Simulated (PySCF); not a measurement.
## BSi₂H₇S: geometry relaxation

BSi₂H₇S, SMILES [SiH3]B([SiH3])S, computed with PBE0-D3(BJ)/def2-SVP geometry optimisation, gas phase (PySCF 2.14.0).

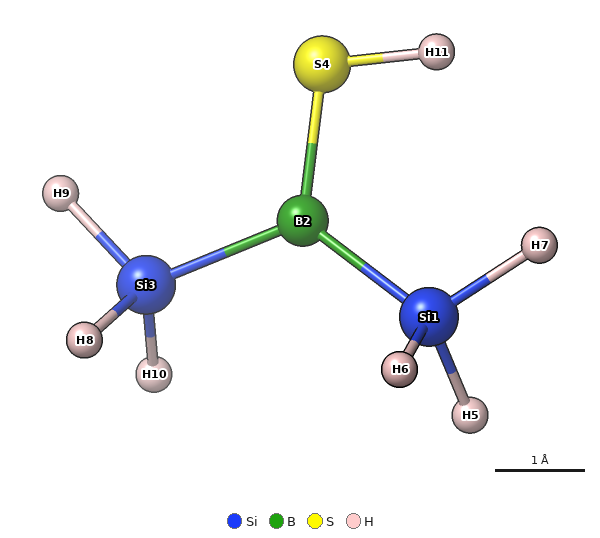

*The structure as given in the input (ball-and-stick view, seen at a tilt; atoms are numbered from 1 in the order of the input).*

Bond lengths as drawn: B–S 1.79 Å, B–Si 1.95 to 1.97 Å, H–S 1.35 Å and H–Si 1.46 to 1.50 Å.

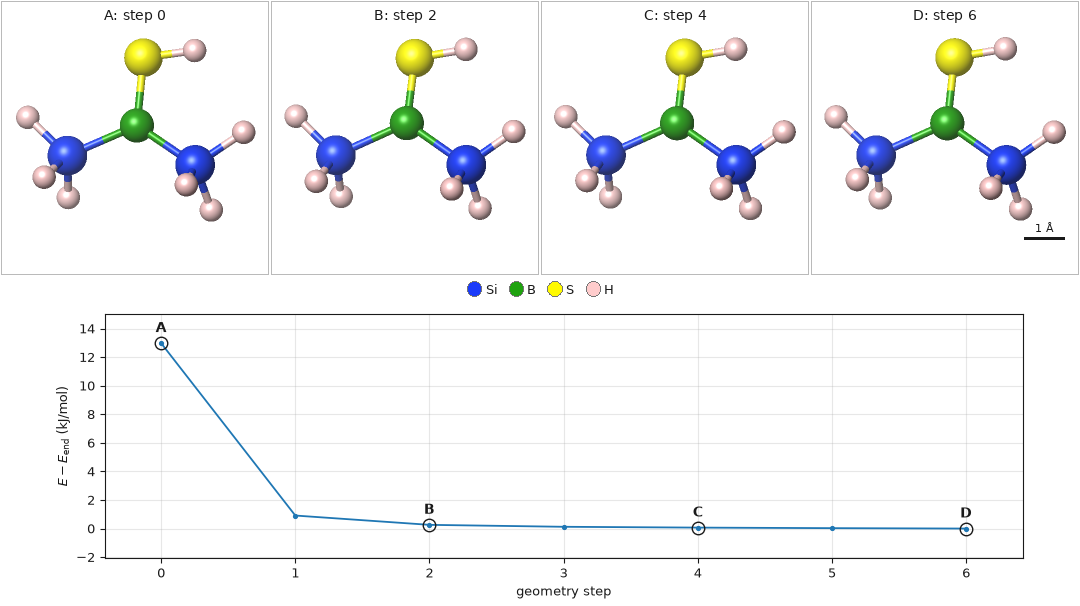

*Frames of the relaxation (ball-and-stick view, seen at a tilt) above the curves, on which the letters mark them (steps are counted from 0).*

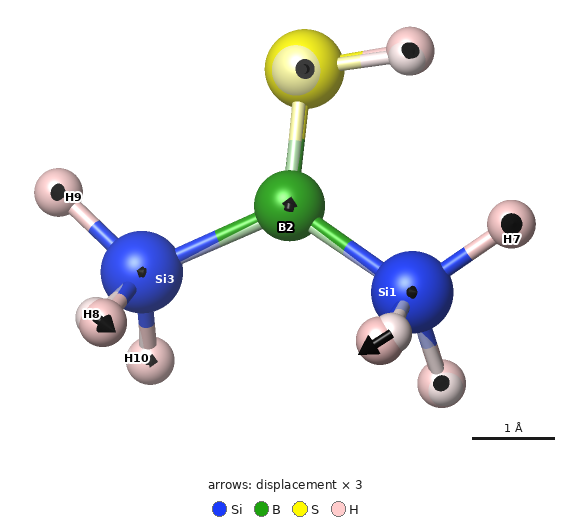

*Start (faint) and end (solid) with the displacements as black arrows, magnified 3 times (ball-and-stick view, seen at a tilt). The two geometries are laid on each other by the best rigid fit.*

Over 6 geometry steps the energy falls by 13.0 kJ/mol. The largest force component goes from 0.93 to 0.017 eV/Å. The atom that moves furthest after the best rigid fit is H6 (0.17 Å). Largest moves by element: H 0.17 Å, S 0.10 Å, B 0.06 Å, Si 0.04 Å. Among the contacts that change: Si1–B2 1.948 → 2.013 Å, B2–Si3 1.967 → 2.019 Å, Si1–H6 1.461 → 1.498 Å, Si3–H10 1.468 → 1.499 Å. Among the angles that change: B2–Si1–H5 114.2° → 110.0°, H5–Si1–H7 104.3° → 108.1°, B2–Si1–H6 114.5° → 110.8°. (Atoms are counted from 1 in the order of the input.)

The input and output of the run follow.

### The input
```
{"job": {"xc": "PBE0", "basis": "def2-SVP", "d3": "d3bj", "grid": 2, "kind": "geom", "shake": 0.01}, "charge": 0, "multiplicity": 1}
Si    -1.196149     0.589787    -1.009042
B      0.240653     0.300782     0.274502
Si     0.991767    -1.472134     0.678737
S      0.995917     1.674267     1.144651
H     -2.456300    -0.101215    -0.673202
H     -0.867468     0.210740    -2.381647
H     -1.582094     2.040064    -1.109278
H      1.528759    -2.138941    -0.525605
H      2.135864    -1.450406     1.651896
H      0.005093    -2.375245     1.282709
H      0.236644     2.693802     0.676578
```

The first line tells a small driver script what to run in PySCF; the rest is the geometry in Å.

Launched with:
```bash
OMP_NUM_THREADS=1 python <driver script> task.json out
```

### The program's output
```
step   0  E = -1005.48694990  max force = 0.018009
step   1  E = -1005.49154583  max force = 0.005411
step   2  E = -1005.49179405  max force = 0.001330
step   3  E = -1005.49184589  max force = 0.000792
step   4  E = -1005.49186762  max force = 0.000506
step   5  E = -1005.49188232  max force = 0.000578
step   6  E = -1005.49189307  max force = 0.000335
optimisation converged
```

### Trajectory as extended XYZ (Å, eV, eV/Å), 7 frames, from step=0 to step=6
```
11
Properties=species:S:1:pos:R:3:forces:R:3 step=0 energy=-27360.69353
Si   -1.1962    0.5898   -1.0090   -0.9260   0.8935  -0.3200
B     0.2407    0.3008    0.2745    0.7366   0.8615   0.7349
Si    0.9918   -1.4721    0.6787    0.8834  -0.4078   0.4693
S     0.9959    1.6743    1.1446   -0.3058  -0.5208  -0.2583
H    -2.4563   -0.1012   -0.6732   -0.2661  -0.3586   0.2042
H    -0.8675    0.2107   -2.3817    0.3276  -0.3478  -0.5950
H    -1.5821    2.0401   -1.1093    0.0958   0.0530   0.1063
H     1.5288   -2.1389   -0.5256    0.0137  -0.1214  -0.4243
H     2.1359   -1.4504    1.6519   -0.0285   0.1582  -0.0094
H     0.0051   -2.3752    1.2827   -0.5421  -0.2929   0.1328
H     0.2366    2.6938    0.6766    0.0113   0.0831  -0.0404
11
Properties=species:S:1:pos:R:3:forces:R:3 step=1 energy=-27360.81859
Si   -1.2110    0.6223   -1.0782    0.1248  -0.1668   0.0041
B     0.2419    0.3159    0.2834   -0.1755  -0.2295  -0.0660
Si    1.0567   -1.5044    0.6224   -0.1113   0.0585  -0.1202
S     0.7634    1.5961    1.3630    0.1245   0.2782   0.1203
H    -2.4252   -0.1706   -0.6883    0.0231   0.0559  -0.0343
H    -0.7729    0.1523   -2.4324   -0.0571   0.0398  -0.0019
H    -1.5787    2.0721   -1.1542   -0.0433   0.0275  -0.0269
H     1.5321   -2.1196   -0.6607    0.0094   0.0147   0.0579
H     2.1933   -1.4492    1.5918    0.0258  -0.0450   0.0235
H    -0.0185   -2.3944    1.1757    0.0607   0.0030   0.0023
H     0.0209    2.6431    0.9121    0.0189  -0.0364   0.0413
11
Properties=species:S:1:pos:R:3:forces:R:3 step=2 energy=-27360.82535
Si   -1.2055    0.6093   -1.0787    0.0512   0.0066   0.0143
B     0.2389    0.3236    0.2963   -0.0684  -0.0093   0.0436
Si    1.0478   -1.4995    0.6187    0.0032   0.0488  -0.0083
S     0.7827    1.6179    1.3681    0.0299  -0.0117  -0.0148
H    -2.4226   -0.1742   -0.6920   -0.0096   0.0024  -0.0051
H    -0.7745    0.1362   -2.4325   -0.0047   0.0083   0.0003
H    -1.5855    2.0572   -1.1743   -0.0198  -0.0018  -0.0164
H     1.5219   -2.1062   -0.6654    0.0090   0.0047  -0.0030
H     2.1901   -1.4655    1.5854    0.0021  -0.0252   0.0040
H    -0.0186   -2.3970    1.1704    0.0072  -0.0059   0.0044
H     0.0272    2.6618    0.9386    0.0000  -0.0169  -0.0190
11
Properties=species:S:1:pos:R:3:forces:R:3 step=3 energy=-27360.82676
Si   -1.2067    0.6093   -1.0751    0.0048   0.0211   0.0075
B     0.2295    0.3219    0.3077   -0.0097   0.0160   0.0336
Si    1.0464   -1.4976    0.6216    0.0067   0.0053   0.0150
S     0.7872    1.6199    1.3690    0.0036  -0.0251  -0.0407
H    -2.4282   -0.1715   -0.6976   -0.0094  -0.0076   0.0008
H    -0.7721    0.1374   -2.4275    0.0116  -0.0024  -0.0022
H    -1.5922    2.0559   -1.1795    0.0002  -0.0063   0.0001
H     1.5240   -2.0928   -0.6662    0.0057   0.0047  -0.0136
H     2.1902   -1.4738    1.5877   -0.0065  -0.0017  -0.0017
H    -0.0127   -2.4062    1.1683   -0.0039  -0.0113   0.0008
H     0.0366    2.6610    0.9263   -0.0032   0.0074   0.0005
11
Properties=species:S:1:pos:R:3:forces:R:3 step=4 energy=-27360.82735
Si   -1.2083    0.6083   -1.0710   -0.0260   0.0080   0.0012
B     0.2223    0.3215    0.3164    0.0127   0.0137   0.0117
Si    1.0434   -1.4970    0.6237    0.0002  -0.0176   0.0140
S     0.7929    1.6235    1.3645    0.0000  -0.0123  -0.0219
H    -2.4331   -0.1718   -0.7003    0.0007  -0.0042  -0.0024
H    -0.7655    0.1345   -2.4204    0.0121  -0.0035   0.0011
H    -1.5952    2.0538   -1.1825    0.0054  -0.0016   0.0061
H     1.5250   -2.0792   -0.6693    0.0006   0.0066  -0.0059
H     2.1873   -1.4786    1.5897   -0.0040   0.0071   0.0013
H    -0.0103   -2.4164    1.1637   -0.0011  -0.0033  -0.0065
H     0.0434    2.6648    0.9201   -0.0006   0.0071   0.0014
11
Properties=species:S:1:pos:R:3:forces:R:3 step=5 energy=-27360.82775
Si   -1.2118    0.6065   -1.0660   -0.0297  -0.0039   0.0003
B     0.2162    0.3213    0.3241    0.0159   0.0028  -0.0090
Si    1.0399   -1.4971    0.6259   -0.0051  -0.0183   0.0110
S     0.7998    1.6273    1.3581    0.0048   0.0050  -0.0023
H    -2.4381   -0.1754   -0.7031    0.0059  -0.0008  -0.0043
H    -0.7578    0.1320   -2.4118    0.0060  -0.0005   0.0016
H    -1.5991    2.0514   -1.1811    0.0042   0.0016   0.0061
H     1.5281   -2.0638   -0.6719    0.0000   0.0046   0.0006
H     2.1812   -1.4815    1.5947   -0.0022   0.0071   0.0029
H    -0.0102   -2.4275    1.1544    0.0005   0.0011  -0.0087
H     0.0537    2.6703    0.9114   -0.0002   0.0013   0.0018
11
Properties=species:S:1:pos:R:3:forces:R:3 step=6 energy=-27360.82804
Si   -1.2162    0.6049   -1.0617   -0.0156  -0.0096   0.0035
B     0.2132    0.3210    0.3277    0.0083  -0.0059  -0.0172
Si    1.0372   -1.4978    0.6283   -0.0063  -0.0072   0.0033
S     0.8083    1.6304    1.3497    0.0065   0.0136   0.0087
H    -2.4420   -0.1805   -0.7053    0.0051   0.0001  -0.0037
H    -0.7536    0.1327   -2.4055   -0.0008   0.0031   0.0001
H    -1.6041    2.0495   -1.1756    0.0004   0.0022   0.0036
H     1.5353   -2.0514   -0.6717    0.0023   0.0004   0.0042
H     2.1727   -1.4828    1.6037   -0.0014   0.0028   0.0037
H    -0.0122   -2.4367    1.1426    0.0001   0.0024  -0.0067
H     0.0635    2.6742    0.9025    0.0014  -0.0019   0.0006
```

### Results in brief

- outcome: converged
- total energy: −1005.491893 hartree
- dipole moment: 1.27 D
- point group: C1
- hardware: 1 CPU thread, shared host
- wall time: 32 s
- peak memory: 0.54 GiB

Hardware: one thread of AMD EPYC 7R43. The machine was shared with other jobs.
